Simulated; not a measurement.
# N2 (nitrogen): PBE0/STO-3G

What is the electronic atomisation energy of N2 (nitrogen) at PBE0/STO-3G? 

The calculation is run with an electronic-structure code.

### 1 The structure to begin with

N2: 2 atoms, total charge 0, spin state singlet. SMILES: `N#N`. Geometry: relaxed at PBE0-D4/def2-TZVP.

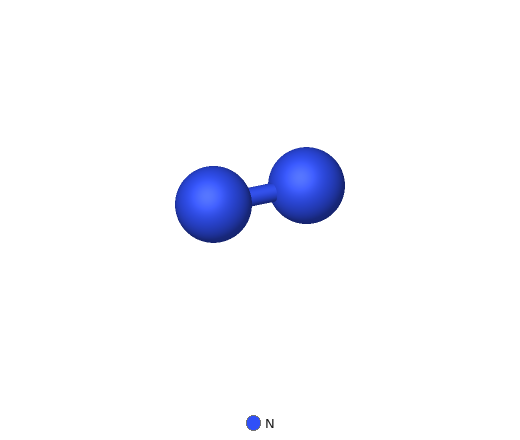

Viewed from a chosen angle; nitrogen blue.

### 2 The energy at PBE0/STO-3G

The input, job.yaml:

```yaml
crystal:
  periodic: [false, false, false]
  atoms:
    - {symbol: "N", position_ang: [0.465500, -0.150300, 0.239800]}
    - {symbol: "N", position_ang: [-0.465500, 0.150300, -0.239800]}
basis:
  gaussian:
    orbitals: STO-3G
hamiltonian:
  xc: pbe0
accuracy: high
```

Run with:

```console
dft run job.yaml --threads 1 --pin off --max-ram 2610MiB --events-out events.jsonl --progress --plain --runs-dir runs
```

The log of the run:

```text
Warning: RAYON_NUM_THREADS=1 ignored (pool sized by the plan → 1); use --threads N
Functional definition: PBE0
  name "PBE0"
  parameter a = 0.25
  parameter kappa = 0.804
  parameter beta = 0.06672455060314922
  exchange = (1 - a)*pbe_x(kappa = kappa, mu = beta*pi^2/3) + a*exact_x
  correlation = pbe_c(beta = beta)
150 factors; integrals over basis functions are off by at most 1.5e-8 eV
mean field evaluation 1: about -2937.0085 eV, gradient 4.4e0 eV
mean field evaluation 2: about -2937.0601 eV, gradient 1.3e-1 eV
mean field evaluation 4: about -2937.0228 eV, gradient 2.2e-1 eV
mean field evaluation 8: about -2937.0230 eV, gradient 8.3e-6 eV
mean field -2937.02297580 eV, -107.9336035748 hartree, gradient 4.1e-9 eV, S^2 0.000000; 0 other end points of the search recorded, 0 dependent functions left out
reference -2937.02297642 eV, -107.9336035976 hartree; 7, 7 occupied and 3, 3 virtual orbitals, 150 factors
Total energy: -2937.02297642 eV, -107.9336035976 hartree
```

Run time: 0.28 s. Hardware: 1 thread of Intel Xeon Platinum 8375C at 2.90GHz (Ice Lake), shared host.

### 3 The N atom, same level

The input, input.yaml:

```yaml
crystal:
  periodic: [false, false, false]
  atoms:
    - {symbol: N, position_ang: [0.000000, 0.000000, 0.000000]}
basis:
  gaussian: {orbitals: STO-3G}
magnetization: {spin_polarized: true, initial_magnetization: 3}
hamiltonian: {xc: {name: PBE0}}
accuracy: high
```

Run the same way, it converges to -53.83895 Eh (log not shown).

### 4 Outcome

At PBE0/STO-3G:

```
                     quantity          value
       molecule: total energy  -107.93360 Eh
         N atom: total energy   -53.83895 Eh
                 N atom: ⟨S²⟩          3.750
electronic atomisation energy       6.958 eV
```

In words: Taking the molecule apart into free atoms costs 6.96 eV (160 kcal/mol), before zero-point energy and without spin-orbit coupling.
